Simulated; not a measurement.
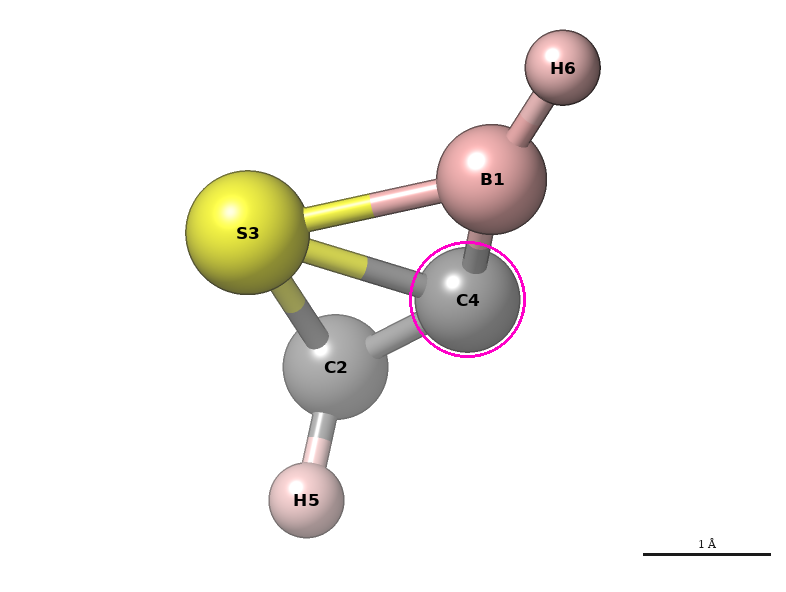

Orthographic view. Distant atoms are faded towards the background colour. State: charge −1, singlet. The geometry was computed by an optimisation with PBE0-D4/def2-TZVPD. No frequency run is at hand to confirm it as a minimum.

> Name the neighbours of the circled atom.

The circled atom is C4; it is bonded to B1, C2, S3.

> Of B1 and C4, which is nearer the viewer?

B1; the bond to C4 points away from the viewer, so it looks shorter than its 1.39 Å.

> Which two atoms are farthest apart in space?

H5 and H6, 4.47 Å.

> Which atom is nearest the viewer?

H6, 1.2 Å in front of the mean position.

Timing: the PBE0-D4/def2-TZVPD run behind this (6 atoms in its input) took 23 s on 2 threads of Intel Xeon Platinum 8559C. The host was shared, so the time is rough. The program was a development build.
